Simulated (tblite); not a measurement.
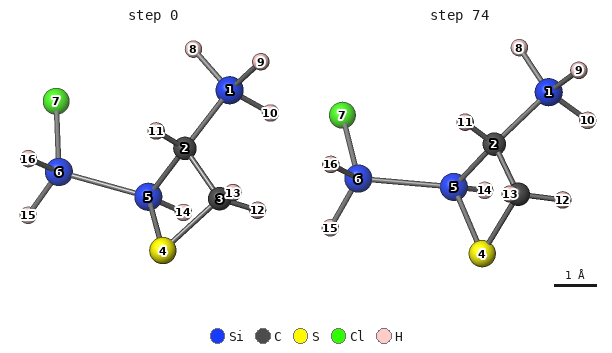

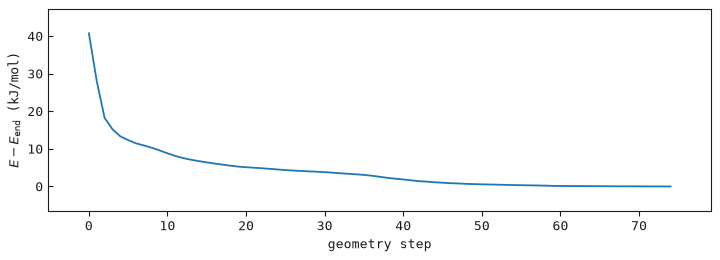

First and last geometry of a relaxation of C2H9ClSSi3, with the history of the run. The picture is a ball-and-stick view, seen at a tilt.

Theory: GFN2-xTB geometry optimisation, gas phase (tblite 0.8.0). 

Read the history and describe the run.

Answer. It converged. The energy falls by 40.8 kJ/mol in 74 geometry steps. H13 moves most after the best rigid fit: 0.70 Å. By element the largest moves are H 0.70 Å, S 0.63 Å, Cl 0.58 Å, Si 0.32 Å, C 0.21 Å. Some distances before and after: S4–Si5 2.112 → 2.165 Å, Si5–Si6 2.266 → 2.307 Å, C2–C3 1.571 → 1.531 Å, Si6–Cl7 2.055 → 2.022 Å. Among the angles between lasting bonds that change: C2–C3–S4 95.5° → 103.4°, C2–Si5–Si6 113.1° → 119.3°, S4–C3–H12 113.3° → 107.8°. Among other motions, torsion angles change about C2–C3 by about 25°, C3–S4 by about 25°, C2–Si5 by about 25°. Cost: 1.5 s on 1 thread of Arm Neoverse N1, with other jobs on the host.
